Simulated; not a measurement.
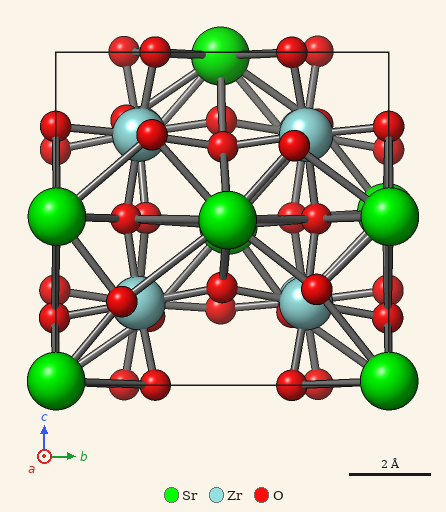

This is the input geometry for a relaxation of a defect cell of composition Sr₈Zr₈O₂₅. Style: ball-and-stick. Shown: the cell of the calculation, along the a axis.

All numbers below come from DFT, HSE06, PAW, plane waves.

Input file:
```yaml
crystal:
  lattice:
    - [8.260000, 0.000000, 0.000000]
    - [0.000000, 8.260000, 0.000000]
    - [0.000000, 0.000000, 8.260000]
  atoms:
    - { symbol: Sr, position: [0.990741, 0.001772, 0.012297] }
    - { symbol: Sr, position: [0.988178, 0.004076, 0.506038] }
    - { symbol: Sr, position: [0.005956, 0.494657, 0.987601] }
    - { symbol: Sr, position: [0.997661, 0.516847, 0.495623] }
    - { symbol: Sr, position: [0.481579, 0.001432, 0.012138] }
    - { symbol: Sr, position: [0.494601, 0.993168, 0.519314] }
    - { symbol: Sr, position: [0.519712, 0.495296, 0.989026] }
    - { symbol: Sr, position: [0.522714, 0.519103, 0.479968] }
    - { symbol: Zr, position: [0.249097, 0.247483, 0.246139] }
    - { symbol: Zr, position: [0.250928, 0.248555, 0.757156] }
    - { symbol: Zr, position: [0.249648, 0.748596, 0.251889] }
    - { symbol: Zr, position: [0.250862, 0.749148, 0.752278] }
    - { symbol: Zr, position: [0.747670, 0.248858, 0.246537] }
    - { symbol: Zr, position: [0.748860, 0.251266, 0.752525] }
    - { symbol: Zr, position: [0.750426, 0.752225, 0.246056] }
    - { symbol: Zr, position: [0.751063, 0.752575, 0.752202] }
    - { symbol: O, position: [0.223785, 0.206069, 0.001575] }
    - { symbol: O, position: [0.176579, 0.271805, 0.501065] }
    - { symbol: O, position: [0.218133, 0.787622, 0.002689] }
    - { symbol: O, position: [0.284547, 0.712647, 0.502213] }
    - { symbol: O, position: [0.770036, 0.299140, 0.000367] }
    - { symbol: O, position: [0.726272, 0.211168, 0.499721] }
    - { symbol: O, position: [0.784652, 0.709551, 0.999476] }
    - { symbol: O, position: [0.719140, 0.783091, 0.499453] }
    - { symbol: O, position: [0.993239, 0.198962, 0.250795] }
    - { symbol: O, position: [0.996230, 0.289654, 0.751702] }
    - { symbol: O, position: [0.999487, 0.784419, 0.287478] }
    - { symbol: O, position: [0.001320, 0.716966, 0.719147] }
    - { symbol: O, position: [0.498422, 0.282082, 0.207099] }
    - { symbol: O, position: [0.501506, 0.211886, 0.795326] }
    - { symbol: O, position: [0.499888, 0.710005, 0.219197] }
    - { symbol: O, position: [0.501051, 0.787172, 0.783238] }
    - { symbol: O, position: [0.291491, 0.998162, 0.284472] }
    - { symbol: O, position: [0.225981, 0.999930, 0.707105] }
    - { symbol: O, position: [0.205404, 0.495983, 0.229465] }
    - { symbol: O, position: [0.278008, 0.498006, 0.793591] }
    - { symbol: O, position: [0.717824, 0.997037, 0.202351] }
    - { symbol: O, position: [0.792894, 0.000185, 0.776905] }
    - { symbol: O, position: [0.774948, 0.499909, 0.293261] }
    - { symbol: O, position: [0.710138, 0.502359, 0.715741] }
    - { symbol: O, position: [0.353305, 0.270997, 0.502767] }
  symmetry: { detect: false }
kpoints:
  mp_grid: { grid: [1, 1, 1], shift: [0.25, 0.25, 0.25] }
hamiltonian:
  xc: hse06
scf:
  occupations: { method: fermi_dirac, width: 0.01 }
relax:
  f_tol: 0.03
  max_steps: 80
  escape_saddle: false
  adjacent_minimum: "off"
output:
  forces: true
  eigenvalues: true
  populations: true
  eigenstates: { kpoints: [[0.25, 0.25, 0.25]], e_range: [-6.0, 6.0], localisation: true }
```

Launched with:
```bash
dft run in.yaml --threads 8 --pin off --max-ram 118750MiB --runs-dir r --events-out ev --progress --plain --backend cuda --devices 0, --max-vram 170GiB
```

**Where does the relaxation end?**

The largest move is that of O26, 0.043 Å roughly along [0 −1 1]. Largest moves by element: O 0.043 Å, Sr 0.025 Å, Zr 0.005 Å. The lattice vectors keep their values. Some distances before and after: Sr1–O26 3.208 → 3.147 Å, Sr5–O38 3.223 → 3.168 Å, Sr3–O25 3.272 → 3.218 Å, Sr7–O17 3.420 → 3.373 Å. After 4 geometry steps the energy has fallen by 24.5 meV per cell of the calculation. The largest force component goes from 0.64 to 0.021 eV/Å. The run took 12 s on 1 × NVIDIA GB200 with 8 threads of Arm Neoverse-V2, peak memory 2.4 GiB.

History of the run:

| step | E − E(0), meV/atom | largest force component, eV/Å |
| --- | --- | --- |
| 0 | 0.00 | 0.6370 |
| 1 | -0.47 | 0.3187 |
| 2 | -0.50 | 0.0926 |
| 3 | -0.56 | 0.0816 |
| 4 | -0.60 | 0.0207 |

Limits of the set-up: the periodic images lie only 8.3 Å apart, so the values are limited by the cell's size.
